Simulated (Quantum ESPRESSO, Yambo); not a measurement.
## A GW run on PbO2 (1T monolayer) in Yambo, with inputs changed

A base run on PbO2 (1T monolayer), then changed inputs.

Main program and level: Yambo 5.3.0; PBE and many-body steps on it, plane waves.

## 1. Starting point

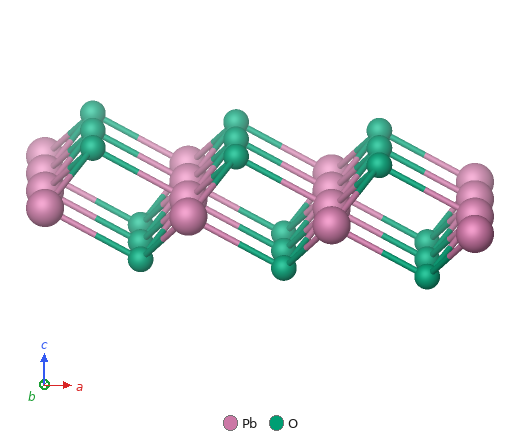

Start, viewed nearly edge on; lead pink, oxygen teal. 3×3×1 cells are drawn. Some periodic images of atoms are drawn too.

The cell holds 3 atoms: 1 Pb and 2 O. Cell: a = 3.418 Å, b = 3.418 Å, c = 14.000 Å, α = 90.0°, β = 90.0°, γ = 120.0°. Vacuum lies along c.

Structure file:

```
Pb O
1.0
     3.41777    0.00000    0.00000
    -1.70889    2.95988    0.00000
     0.00000    0.00000   14.00000
Pb O
1 2
Direct
  0.00000 0.00000 0.50000
  0.33333 0.66667 0.57616
  0.66667 0.33333 0.42384
```

The structure was relaxed with PBE. The runs that relaxed it are not among those shown. Spin-orbit coupling is left out unless a step names it.

## 2. Base

This step: Yambo 5.3.0; G0W0 on PBE, plane waves, norm-conserving pseudopotentials.

G0W0 replaces the xc potential by the self-energy, built once from these orbitals. Only a window of levels is corrected, while the sums run over the empty bands that the input names.

The input, gw2.in:

```
HF_and_locXC
gw0
dyson
ppa
em1d
rim_cut
rim_w
RandQpts= 3000000
RandGvec= 100 RL
CUTGeo= "slab z"
RandGvecW= 9 RL
EXXRLvcs= 72 Ry
VXCRLvcs= 288 Ry
Chimod= "HARTREE"
% BndsRnXp
 1 | 65 |
%
NGsBlkXp= 6.5 Ry
% LongDrXp
 1 | 1 | 0 |
%
% GbndRnge
 1 | 65 |
%
DysSolver= "n"
ExtendOut
PPAPntXp= 27.21138 eV
% QPkrange
 11 | 11 | 12 | 15 |
 1 | 1 | 12 | 15 |
%
```

On the command line:

```
$ OMP_NUM_THREADS=1 mpirun -n 4 yambo -F gw2.in -J gw2 -C gw2 > gw2.log
```

The log of the run:

```text
 Yambo, version 5.3.0

 [02] CORE Variables Setup
 =========================

  [... cell, symmetries and grids as in the set-up ...]

  [02.05] Energies & Occupations
  ==============================

  [X] === General ===
  [X] Electronic Temperature                        :  0.000000  0.000000 [eV K]
  [X] Bosonic    Temperature                        :  0.000000  0.000000 [eV K]
  [X] Finite Temperature mode                       : no
  [X] El. density                                   :  0.18358E+24 [cm-3]
  [X] Fermi Level                                   : -3.266667 [eV]

  [X] === Gaps and Widths ===
  [X] Conduction Band Min                           :  1.244515 [eV]
  [X] Valence Band Max                              :  0.000000 [eV]
  [X] Filled Bands                                  :  13
  [X] Empty Bands                                   :   14  126
  [X] Direct Gap                                    :  1.604166 [eV]
  [X] Direct Gap localized at k                     :  1
  [X] Indirect Gap                                  :  1.244515 [eV]
  [X] Indirect Gap between kpts                     :  11   1
  [X] Last valence band width                       :  0.359651 [eV]
  [X] 1st conduction band width                     :  2.437372 [eV]

 [03] Transferred momenta grid and indexing
 ==========================================

 IBZ Q-points                                      :  12
 BZ  Q-points                                      :   81

 K/Q-points units:
 rlu = crystal or reduced units; cc = cartesian coordinates; iku = interal k-units

 Q [ 1]         [rlu]:  0.000000  0.000000  0.000000
 Q [ 2]         [rlu]:  0.80102E-17  0.11111       0.0000
 Q [ 3]         [rlu]:  0.16020E-16  0.22222       0.0000
 Q [ 4]         [rlu]:  0.24031E-16  0.33333       0.0000
 Q [ 5]         [rlu]:  0.32041E-16  0.44444       0.0000
 Q [ 6]         [rlu]:  0.111111  0.111111  0.000000
 Q [ 7]         [rlu]:  0.111111  0.222222  0.000000
 Q [ 8]         [rlu]:  0.111111  0.333333  0.000000
 Q [ 9]         [rlu]:  0.111111  0.444444  0.000000
 Q [10]         [rlu]:  0.222222  0.222222  0.000000
 Q [11]         [rlu]:  0.222222  0.333333  0.000000
 Q [12]         [rlu]:  0.333333  0.333333  0.000000

 [04] Coloumb potential Random Integration (RIM)
 ===============================================

 Performing RIM of v_slab

  [04.01] RIM initialization
  ==========================

  * Diagonal components only detected *

  8 x (sBL volume)        :  0.025633 [a.u.]
  sBZ random points       :  3000000
  Points outside the sBZ  :  24000829
  RL volume               :  0.259536 [a.u.]
  Integrated volume       :  0.259527 [a.u.]

  [04.02] RIM integrals
  =====================

  Gamma point sphere radius             :  0.029307 [a.u.]
  Points outside the sphere             :  2398884
  [Int_sBZ(q=0) 1/q^2]*(Vol_sBZ)^(-1/3) =:  7.176830
                                 should be <:  7.795600

  Summary of Coulomb integrals for non-metallic bands |Q|[au] RIM/Bare

  Q [1] 0.100000E-4 0.920626 * Q [2] 0.124814 0.875729
  Q [6] 0.216185 0.976731 * Q [3] 0.249629 0.990875
  Q [7] 0.330228 1.005297 * Q [4] 0.374443 1.007433
  Q [10] 0.432370 1.007958 * Q [8] 0.450025 1.007828
  Q [5] 0.499257 1.007206 * Q [11] 0.544053 1.006530
  Q [9] 0.571971 1.006074 * Q [12] 0.648554 1.004970
  Non-periodic chartesian directions : none
  Optical renormalization            :  26.45617 [au]
  Polarizability dimension           : length

 [05] Coloumb potential CutOffslab
 =================================

 Cut directionsZ
 Slab Cutoff:Z
 Symmetry test passed : yes

 [06] Dipoles
 ============

  [06.01] Setup: observables and procedures
  =========================================

 [07] Dynamic Dielectric Matrix (PPA)
 ====================================

 [WR./gw2//ndb.pp]---------------------------------------------------------------
  Brillouin Zone Q/K grids (IBZ/BZ)                :   12   81   12   81
  RL vectors                                       :  12197 [WF]
[...]
BZ energy Double Grid                            : no
  BZ energy DbGd points                            : 0
  BZ Q point size factor                           : -1.000000
  X Optical Averaged directions                    : none

 [08] Local Exchange-Correlation + Non-Local Fock
 ================================================

 [VXC] Plane waves :   78893
 [EXS] Plane waves :   9893

 QP @ state[ 1 ] K range:  1  1
 QP @ state[ 1 ] b range:  12  15
 QP @ state[ 2 ] K range:  11  11
 QP @ state[ 2 ] b range:  12  15

 [xc] Functional : Perdew, Burke & Ernzerhof(X)+Perdew, Burke & Ernzerhof(C)
 [xc] LIBXC used to calculate xc functional
  PP Number of Atomic Species                      :  2
  NLCC RL compoments                               :   78893
  PP Number of Atomic Species                      :  2
  NLCC RL compoments                               :   78893

 [xc] E_xc :  -14.35109 [Ha]
      E_xc :  -28.70218 [Ry]

  Local XC kind (lXC) : Perdew, Burke & Ernzerhof(X)+Perdew, Burke & Ernzerhof(C)
  Non-Local XC kind (nlXC) : Hartree-Fock

  Corrections @ K [1] :  [eV]
 <12|nlXC|12> = -23.82030 -0.33928E-17 <12|lXC|12> = -19.84074 -0.37763E-15
 <13|nlXC|13> = -23.82030 -0.15847E-16 <13|lXC|13> = -19.84074 -0.38946E-29
 <14|nlXC|14> = -15.38952 -0.31236E-17 <14|lXC|14> = -16.80665  0.47204E-16
 <15|nlXC|15> = -8.004174  0.15843E-18 <15|lXC|15> = -11.22043 -0.87636E-28

  Corrections @ K [11] :  [eV]
 <12|nlXC|12> = -24.12073 -0.69124E-17 <12|lXC|12> = -19.26025 -0.37763E-15
 <13|nlXC|13> = -24.60992 -0.93463E-17 <13|lXC|13> = -19.49169 -0.18882E-15
 <14|nlXC|14> = -15.27601  0.14526E-17 <14|lXC|14> = -19.12774 -0.19472E-15
 <15|nlXC|15> = -8.383568  0.39119E-18 <15|lXC|15> = -12.93744 -0.24782E-15

 [09] Dyson equation: Newton solver
 ==================================

  [09.01] RIM-W interpolation
  ===========================

  [WARNING] RIM-W works only for 2D semiconductors with slab cutoff
  Found compatible q grid: 2D
  q_min[ 1 ]:  0.11111      0.40682E-11   0.0000     [rlu]
   0.111111  0.055556  0.000000 [iku]
  q_min[ 2 ]:  0.54961E-11  0.11111       0.0000     [rlu]
   0.92500E-11  0.11111       0.0000     [iku]
  G-vectors :   9
  G-vectors loaded:   61
  Number of interpolated frequencies:  2

  Evaluating coefficients q = 0
  Evaluating coefficients q = 0

  [09.02] RIM-W integrals
  =======================

  8 x (sBL volume)        :  0.025633 [a.u.]
  sBZ random points       :  3000000
  Points outside the sBZ  :  24000829
  RL volume               :  0.259536 [a.u.]
  Integrated volume       :  0.259527 [a.u.]

  [09.03] RIM integrals
  =====================

  Comparison between head Wc = W - v averages: < Wc > [au] RIM-W/RIM

   < -Wc [Q = 1] > 0.161193E-1 0.130602E-4 * < -Wc [Q = 2] > 0.004273 0.004173
   < -Wc [Q = 3] > 0.975478E-3 0.963033E-3 * < -Wc [Q = 4] > 0.355746E-3 0.352440E-3
   < -Wc [Q = 5] > 0.164491E-3 0.163432E-3 * < -Wc [Q = 6] > 0.001365 0.001345
   < -Wc [Q = 7] > 0.492933E-3 0.488195E-3 * < -Wc [Q = 8] > 0.219543E-3 0.218116E-3
   < -Wc [Q = 9] > 0.112935E-3 0.112437E-3 * < -Wc [Q = 10] > 0.245726E-3 0.244210E-3
   < -Wc [Q = 11] > 0.131346E-3 0.130814E-3 * < -Wc [Q = 12] > 0.795997E-4 0.793873E-4

  Comparison between head Wc = W - v averages: < Wc > [au] RIM-W/RIM

   < -Wc [G = 1,G`=0] > 0.161193E-1 0.130602E-4 * < -Wc [G = 2,G`=0] >-0.968678E-3  0.00000
   < -Wc [G = 3,G`=0] >-0.968707E-3  0.00000 * < -Wc [G = 4,G`=0] > 0.295082E-4  0.00000
   < -Wc [G = 5,G`=0] > 0.295113E-4  0.00000 * < -Wc [G = 6,G`=0] > 0.243729E-4  0.00000
   < -Wc [G = 7,G`=0] > 0.243671E-4  0.00000 * < -Wc [G = 8,G`=0] >-0.863591E-5  0.00000
   < -Wc [G = 9,G`=0] >-0.863552E-5  0.00000

 [10] G0W0 (W PPA)
 =================

 [  GW  ] Bands range     :    1   65
 [GW/PPA] G damping       :  0.100000 [eV]

 QP @ state[ 1 ] K range:  1  1
 QP @ state[ 1 ] b range:  12  15
 QP @ state[ 2 ] K range:  11  11
 QP @ state[ 2 ] b range:  12  15

  Sc/G bands                                       :    1   65
  Sc/G damping                                     :  0.100000 ev
  Sc bands terminator                              : no
  Sx RL components                                 :   9893

  QP @ state[ 1 ] K range                          :  1  1
  QP @ state[ 1 ] b range                          :  12  15
  QP @ state[ 2 ] K range                          :  11  11
  QP @ state[ 2 ] b range                          :  12  15
  GF energies kind                                 : Perdew, Burke & Ernzerhof(X)+Perdew, Burke & Ernzerhof(C)
  GF WF`s kind                                     : Perdew, Burke & Ernzerhof(X)+Perdew, Burke & Ernzerhof(C)
  Xs energies kind                                 : Perdew, Burke & Ernzerhof(X)+Perdew, Burke & Ernzerhof(C)
  Xs WF`s kind                                     : Perdew, Burke & Ernzerhof(X)+Perdew, Burke & Ernzerhof(C)

 [14] Game Over & Game summary
```

It took 2.8 min on 4 MPI ranks of Arm Neoverse V2, shared host; peak memory 2.6 GiB; 11 min of CPU time.

This step gave:

- G0W0 gap on the points computed: 2.620 eV
- starting gap on the mesh: 1.245 eV
- k of the valence top: 0.2222, 0.3333, 0
- k of the conduction bottom: 0, 0, 0
- least direct G0W0 gap on the computed points: 2.742 eV
- Z at the valence top: 0.7268
- Z at the conduction bottom: 0.7747

The gap on the mesh goes from 1.24 eV to 2.62 eV, a correction of +1.38 eV.

## 3. Damping of G

gw6.in, as its differences from gw2.in of step 2:

```diff
@@ -31 +31,2 @@
 %
+GDamping= 0.5 eV
```

On the command line:

```
$ OMP_NUM_THREADS=1 mpirun -n 4 yambo -F gw6.in -J gw6,gw2_W -C gw6 > gw6.log
```

The log of the run:

```text
 Yambo, version 5.3.0

 [02] CORE Variables Setup
 =========================

  [... cell, symmetries and grids as in the set-up ...]

  [02.05] Energies & Occupations
  ==============================

  [X] === General ===
  [X] Electronic Temperature                        :  0.000000  0.000000 [eV K]
  [X] Bosonic    Temperature                        :  0.000000  0.000000 [eV K]
  [X] Finite Temperature mode                       : no
  [X] El. density                                   :  0.18358E+24 [cm-3]
  [X] Fermi Level                                   : -3.266667 [eV]

  [X] === Gaps and Widths ===
  [X] Conduction Band Min                           :  1.244515 [eV]
  [X] Valence Band Max                              :  0.000000 [eV]
  [X] Filled Bands                                  :  13
  [X] Empty Bands                                   :   14  126
  [X] Direct Gap                                    :  1.604166 [eV]
  [X] Direct Gap localized at k                     :  1
  [X] Indirect Gap                                  :  1.244515 [eV]
  [X] Indirect Gap between kpts                     :  11   1
  [X] Last valence band width                       :  0.359651 [eV]
  [X] 1st conduction band width                     :  2.437372 [eV]

 [03] Transferred momenta grid and indexing
 ==========================================

 IBZ Q-points                                      :  12
 BZ  Q-points                                      :   81

 K/Q-points units:
 rlu = crystal or reduced units; cc = cartesian coordinates; iku = interal k-units

 Q [ 1]         [rlu]:  0.000000  0.000000  0.000000
 Q [ 2]         [rlu]:  0.80102E-17  0.11111       0.0000
 Q [ 3]         [rlu]:  0.16020E-16  0.22222       0.0000
[...]
Q [ 8]         [rlu]:  0.111111  0.333333  0.000000
 Q [ 9]         [rlu]:  0.111111  0.444444  0.000000
 Q [10]         [rlu]:  0.222222  0.222222  0.000000
 Q [11]         [rlu]:  0.222222  0.333333  0.000000
 Q [12]         [rlu]:  0.333333  0.333333  0.000000

 [04] Coloumb potential Random Integration (RIM)
 ===============================================

 Summary of Coulomb integrals for non-metallic bands |Q|[au] RIM/Bare

 Q [1] 0.100000E-4 0.920626 * Q [2] 0.124814 0.875729
 Q [6] 0.216185 0.976731 * Q [3] 0.249629 0.990875
 Q [7] 0.330228 1.005297 * Q [4] 0.374443 1.007433
 Q [10] 0.432370 1.007958 * Q [8] 0.450025 1.007828
 Q [5] 0.499257 1.007206 * Q [11] 0.544053 1.006530
 Q [9] 0.571971 1.006074 * Q [12] 0.648554 1.004970
 Non-periodic chartesian directions : none
 Optical renormalization            :  26.45617 [au]
 Polarizability dimension           : length

 [05] Coloumb potential CutOff slab z
 ====================================

 [06] Dipoles
 ============

  [06.01] Setup: observables and procedures
  =========================================

 [07] Dynamic Dielectric Matrix (PPA)
 ====================================

  Sc/G bands                                       :    1   65
  Sc/G damping                                     :  0.500000 ev
  Sc bands terminator                              : no
  Sx RL components                                 :   9893

  QP @ state[ 1 ] K range                          :  1  1
  QP @ state[ 1 ] b range                          :  12  15
  QP @ state[ 2 ] K range                          :  11  11
  QP @ state[ 2 ] b range                          :  12  15
  GF energies kind                                 : Perdew, Burke & Ernzerhof(X)+Perdew, Burke & Ernzerhof(C)
  GF WF`s kind                                     : Perdew, Burke & Ernzerhof(X)+Perdew, Burke & Ernzerhof(C)
  Xs energies kind                                 : Perdew, Burke & Ernzerhof(X)+Perdew, Burke & Ernzerhof(C)
  Xs WF`s kind                                     : Perdew, Burke & Ernzerhof(X)+Perdew, Burke & Ernzerhof(C)

 [14] Game Over & Game summary
```

Run time: 47 s. Hardware: 4 MPI ranks; peak memory 2.6 GiB.

Numbers from this step:

```
G0W0 gap on the points computed              : 2.624 eV
starting gap on the mesh                     : 1.245 eV
k of the valence top                         : 0.2222, 0.3333, 0
k of the conduction bottom                   : 0, 0, 0
least direct G0W0 gap on the computed points : 2.745 eV
Z at the valence top                         : 0.7277
Z at the conduction bottom                   : 0.7752
```

Against G0W0 in Yambo (9×9×1 mesh, 65 bands, screening to 88.4 eV, Godby-Needs plasmon pole), the gap moves by +0.003 eV.

(Part 1 of 2 ends here.)

[Paths, hosts, dates, memory and timing lines, banners, echoed tables and standing remarks are left out of the program output.]

[Logs are printed without paths, hosts, clocks, repeated set-up lines and the standing remarks that a program may print on its own settings, such as how far it seeks lower states.]

[Runs of the session that timed out or met a known fault of the program may be left out.]

[Hosts, paths, dates, database ids (printed as entryN), source tags and the programs' standing remarks are cut or masked in the printed files.]

[This study's Quantum ESPRESSO runs used version 7.5.]
